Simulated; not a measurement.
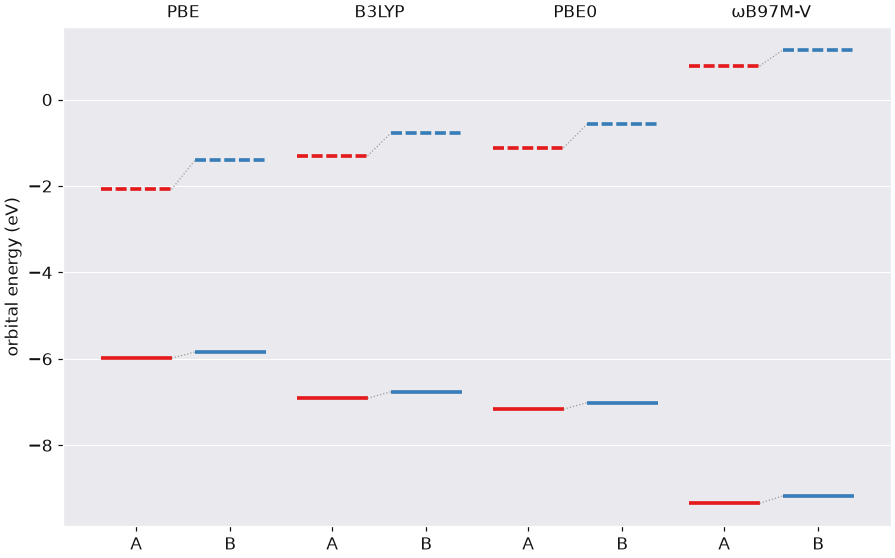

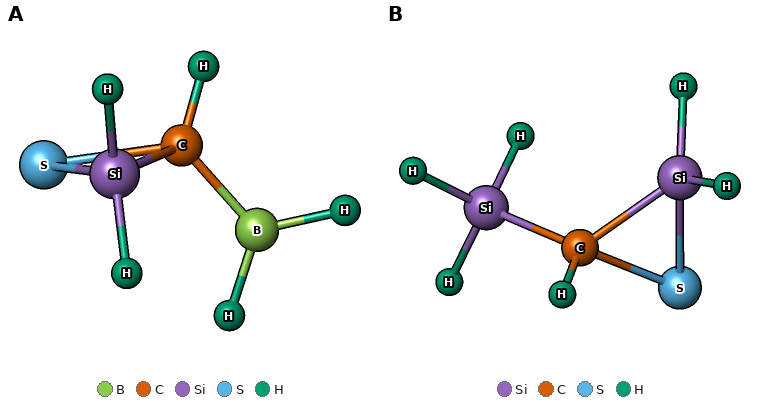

One change: A, CH₅BSSi (SMILES B[C@@H]1[SiH2]S1), becomes B, CH₆SSi₂ (SMILES [SiH3][C@@H]1[SiH2]S1). BH₂ on C is replaced by SiH₃. HOMO (solid) and LUMO (dashed) computed in def2-TZVPP at PBE0-D4/def2-TZVP geometries, both minima by their frequencies, gas phase. Empty levels above zero depend strongly on the basis.

**What does the change do to HOMO and LUMO?**

PBE: the HOMO rises by 0.14 eV, the LUMO rises by 0.68 eV, and the separation goes from 3.91 to 4.44 eV. B3LYP: the HOMO rises by 0.15 eV, the LUMO rises by 0.53 eV, and the separation goes from 5.61 to 5.99 eV. PBE0: the HOMO rises by 0.15 eV, the LUMO rises by 0.55 eV, and the separation goes from 6.05 to 6.45 eV. ωB97M-V: the HOMO rises by 0.17 eV, the LUMO rises by 0.37 eV, and the separation goes from 10.12 to 10.32 eV.

**Do the functionals agree on the effect?**

They agree on the direction for both levels; the HOMO shift lies between 0.14 and 0.17 eV and the LUMO shift between 0.37 and 0.68 eV, while the separations themselves differ by up to 6.2 eV between functionals.
